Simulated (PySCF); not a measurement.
# CCSD(T)/6-311+G(d,p) run of PF3 (phosphorus trifluoride)

Aim: the energy change on altering one bond length of PF3 (phosphorus trifluoride) at CCSD(T)/6-311+G**, from 2 runs. The job is set up through a Python script.

Program for the calculation: PySCF 2.14.0.

3 further runs of the same task are left out: 3 set aside as unsound or not needed. Runs told in other sessions of the task aren't counted.

### Step 1. Starting point

The species is PF3 (4 atoms), meant as a singlet with charge 0. SMILES: `FP(F)F`. The shape is that of a PBE0-D4/def2-TZVP optimisation.

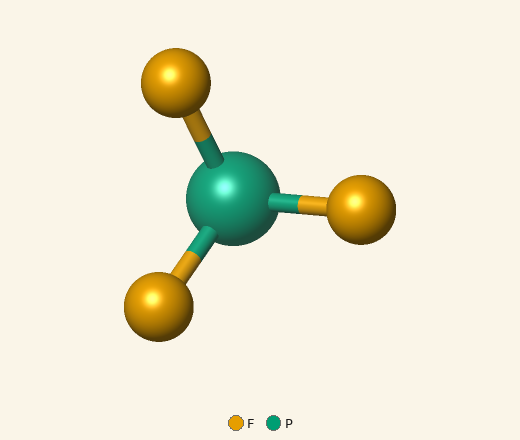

Viewed from a chosen angle; fluorine amber, phosphorus teal.

### Step 2. A single-point energy at CCSD(T)/6-311+G(d,p)

geometry.xyz reads:

```xyz
4
F3P
F      0.834400    -0.663200     0.874500
P     -0.297500     0.314600     0.392300
F     -1.061900    -0.696500    -0.536900
F      0.525000     1.045200    -0.730000
```

input.py reads:

```python
from pyscf import gto, scf, cc

molecule = gto.M(
    atom='geometry.xyz',
    verbose=4,
    spin=0,
    max_memory=1860,
    basis='6-311+g**',
)

mf = scf.RHF(molecule)
mf.conv_tol = 1e-10
mf.kernel()
if not mf.converged:
    mf = mf.newton().run(mf.mo_coeff, mf.mo_occ)

mycc = cc.CCSD(mf, frozen=8)
mycc.kernel()
e_t = mycc.ccsd_t()
etot = mycc.e_tot + e_t
print('E = %.10f Eh' % etot)
```

Run with:

```
$ OMP_NUM_THREADS=1 python input.py
```

What it wrote:

```text
PySCF version 2.14.0

[INPUT] num. atoms = 4
[INPUT] num. electrons = 42
[INPUT] charge = 0
[INPUT] spin (= nelec alpha-beta = 2S) = 0
[INPUT] symmetry False subgroup None
[INPUT] Mole.unit = angstrom
[INPUT] Symbol           X                Y                Z      unit          X                Y                Z       unit  Magmom
[INPUT]  1 F      0.834400000000  -0.663200000000   0.874500000000 AA    1.576787478337  -1.253266365812   1.652565495932 Bohr   0.0
[INPUT]  2 P     -0.297500000000   0.314600000000   0.392300000000 AA   -0.562193522058   0.594507838788   0.741339558667 Bohr   0.0
[INPUT]  3 F     -1.061900000000  -0.696500000000  -0.536900000000 AA   -2.006700171676  -1.316194245760  -1.014593956279 Bohr   0.0
[INPUT]  4 F      0.525000000000   1.045200000000  -0.730000000000 AA    0.992106215397   1.975141745395  -1.379500070932 Bohr   0.0

nuclear repulsion = 190.762092590798
number of shells = 44
number of NR pGTOs = 154
number of NR cGTOs = 96
basis = 6-311+g**
ecp = {}

******** <class 'pyscf.scf.hf.RHF'> ********
method = RHF
initial guess = minao
damping factor = 0
level_shift factor = 0
DIIS = <class 'pyscf.scf.diis.CDIIS'>
diis_start_cycle = 1
diis_space = 8
diis_damp = 0
SCF conv_tol = 1e-10
SCF conv_tol_grad = None
SCF max_cycles = 50
direct_scf = True
direct_scf_tol = 1e-13
Set gradient conv threshold to 1e-05
Initial guess from minao.
init E= -639.611747847856
  HOMO = -0.32580814111995  LUMO = 0.0424138501170846  gap/eV = 10.01983
cycle= 1 E= -639.132677217815  delta_E= 0.479  |g|= 0.736  |ddm|= 2.27
  HOMO = -0.512256954494063  LUMO = 0.048693729888143  gap/eV = 15.26425
cycle= 2 E= -639.204615643592  delta_E= -0.0719  |g|= 0.425  |ddm|= 0.833
  HOMO = -0.486890560887147  LUMO = 0.0600694845144156  gap/eV = 14.88354
cycle= 3 E= -639.229082402475  delta_E= -0.0245  |g|= 0.0524  |ddm|= 0.225
  HOMO = -0.474979793341234  LUMO = 0.0617094646907191  gap/eV = 14.60406
cycle= 4 E= -639.229831247044  delta_E= -0.000749  |g|= 0.0146  |ddm|= 0.0693
  HOMO = -0.475781201583374  LUMO = 0.062007600558766  gap/eV = 14.63398
cycle= 5 E= -639.229949823819  delta_E= -0.000119  |g|= 0.00378  |ddm|= 0.0386
  HOMO = -0.475801639161247  LUMO = 0.0620730631775142  gap/eV = 14.63632
cycle= 6 E= -639.229959571671  delta_E= -9.75e-06  |g|= 0.000975  |ddm|= 0.0132
  HOMO = -0.475683409053289  LUMO = 0.0621171634283531  gap/eV = 14.63430
cycle= 7 E= -639.229960157138  delta_E= -5.85e-07  |g|= 0.000184  |ddm|= 0.00325
  HOMO = -0.475642636549708  LUMO = 0.0621272972903875  gap/eV = 14.63347
cycle= 8 E= -639.22996017493  delta_E= -1.78e-08  |g|= 2.87e-05  |ddm|= 0.000377
  HOMO = -0.475642509603404  LUMO = 0.0621269578041118  gap/eV = 14.63345
cycle= 9 E= -639.229960175358  delta_E= -4.28e-10  |g|= 4.93e-06  |ddm|= 6.54e-05
  HOMO = -0.475642196024879  LUMO = 0.0621270041932596  gap/eV = 14.63345
cycle= 10 E= -639.229960175374  delta_E= -1.57e-11  |g|= 2.21e-06  |ddm|= 8.86e-06
  HOMO = -0.475642128729177  LUMO = 0.0621270039014195  gap/eV = 14.63344
Extra cycle  E= -639.229960175374  delta_E= 2.27e-13  |g|= 1.4e-06  |ddm|= 2.23e-06
converged SCF energy = -639.229960175374

******** <class 'pyscf.cc.ccsd.CCSD'> ********
CC2 = 0
CCSD nocc = 13, nmo = 88
frozen orbitals 8
max_cycle = 50
direct = 0
conv_tol = 1e-07
conv_tol_normt = 1e-05
diis_space = 6
diis_start_cycle = 0
diis_start_energy_diff = 1e+09
Init t2, MP2 energy = -639.963139526775  E_corr(MP2) -0.733179351400982
Init E_corr(CCSD) = -0.733179351401336
cycle = 1  E_corr(CCSD) = -0.716246123720732  dE = 0.0169332277  norm(t1,t2) = 0.0721713
cycle = 2  E_corr(CCSD) = -0.736730579128384  dE = -0.0204844554  norm(t1,t2) = 0.02193
cycle = 3  E_corr(CCSD) = -0.73595281855397  dE = 0.000777760574  norm(t1,t2) = 0.0128742
cycle = 4  E_corr(CCSD) = -0.738196600064887  dE = -0.00224378151  norm(t1,t2) = 0.00461353
cycle = 5  E_corr(CCSD) = -0.738342592715774  dE = -0.000145992651  norm(t1,t2) = 0.00109698
cycle = 6  E_corr(CCSD) = -0.738231520311823  dE = 0.000111072404  norm(t1,t2) = 0.000440693
cycle = 7  E_corr(CCSD) = -0.73821136646265  dE = 2.01538492e-05  norm(t1,t2) = 0.000104771
cycle = 8  E_corr(CCSD) = -0.738221617767861  dE = -1.02513052e-05  norm(t1,t2) = 3.0347e-05
cycle = 9  E_corr(CCSD) = -0.738222607091277  dE = -9.89323416e-07  norm(t1,t2) = 1.20398e-05
cycle = 10  E_corr(CCSD) = -0.738222129681143  dE = 4.77410134e-07  norm(t1,t2) = 3.10234e-06
cycle = 11  E_corr(CCSD) = -0.738222126105887  dE = 3.57525642e-09  norm(t1,t2) = 1.16392e-06
CCSD converged
E(CCSD) = -639.9681823014796  E_corr = -0.7382221261058868
CCSD(T) correction = -0.0196855662129664
E = -639.9878678677 Eh
```

Run time: 50 s. Hardware: 1 thread of Arm Neoverse V2, shared host; peak memory 0.57 GiB.

### Step 3. The distorted shape, same level

job.py reads:

```python
from pyscf import gto, cc

mol = gto.M(
    atom='''
F    0.423128  -1.028519   1.435680
P   -0.708772  -0.050719   0.953480
F   -1.473172  -1.061819   0.024280
F    0.525000   1.045200  -0.730000
''',
    charge=0,
    max_memory=1860,
    verbose=3,
    basis='6-311+g**',
)

mf = mol.RHF()
mf.conv_tol = 1e-10
mf.kernel()
if not mf.converged:
    mf = mf.newton().run(mf.mo_coeff, mf.mo_occ)

mycc = cc.CCSD(mf, frozen=8)
mycc.kernel()
e_t = mycc.ccsd_t()
energy = mycc.e_tot + e_t
print('E = %.10f Eh' % energy)
```

Run with:

```
$ OMP_NUM_THREADS=1 python job.py
```

What it wrote:

```text
converged SCF energy = -639.103944041892
E(CCSD) = -639.8653104627539  E_corr = -0.7613664208619995
CCSD(T) correction = -0.0267986758495518
E = -639.8921091386 Eh
```

It took 60 s on 1 thread of Arm Neoverse V2, shared host; peak memory 0.58 GiB.

### Step 4. Summary of results

At CCSD(T)/6-311+G**, 8 core orbitals frozen:

| quantity | value |
| --- | --- |
| first shape: total energy | -639.98787 Eh |
| first shape: dipole moment (Hartree–Fock density) | 1.65 D |
| first shape: HOMO energy (Hartree–Fock orbitals) | -12.94 eV |
| first shape: LUMO energy (Hartree–Fock orbitals) | 1.69 eV |
| first shape: HOMO–LUMO gap (Hartree–Fock orbitals) | 14.63 eV |
| first shape: correlation energy (8 core orbitals frozen) | -757.9 mEh |
| first shape: (T) correction | -19.69 mEh |
| first shape: T1 diagnostic | 0.014 |
| distorted shape: total energy | -639.89211 Eh |
| distorted shape: dipole moment (Hartree–Fock density) | 6.20 D |
| distorted shape: HOMO energy (Hartree–Fock orbitals) | -13.11 eV |
| distorted shape: LUMO energy (Hartree–Fock orbitals) | -0.83 eV |
| distorted shape: HOMO–LUMO gap (Hartree–Fock orbitals) | 12.28 eV |
| distorted shape: correlation energy (8 core orbitals frozen) | -788.2 mEh |
| distorted shape: (T) correction | -26.80 mEh |
| distorted shape: T1 diagnostic | 0.024 |
| energy change with the P2–F4 bond stretched from 1.572 to 2.357 Å | 2.606 eV |

What this shows: With the P2–F4 bond stretched from 1.572 to 2.357 Å the energy rises by 2.61 eV (60 kcal/mol). The first shape isn't relaxed at this level, so the change isn't measured from a minimum. The triples (first shape) make up 2.6 % of the correlation energy. The T1 diagnostic (distorted shape) of 0.024 is above the customary mark for such species, so a single reference may not serve. Mulliken charges (distorted shape) of the mean-field density run from -0.64 on F4 to +1.04 on P2; in a basis this large or diffuse they mean little. The triples (distorted shape) make up 3.4 % of the correlation energy.
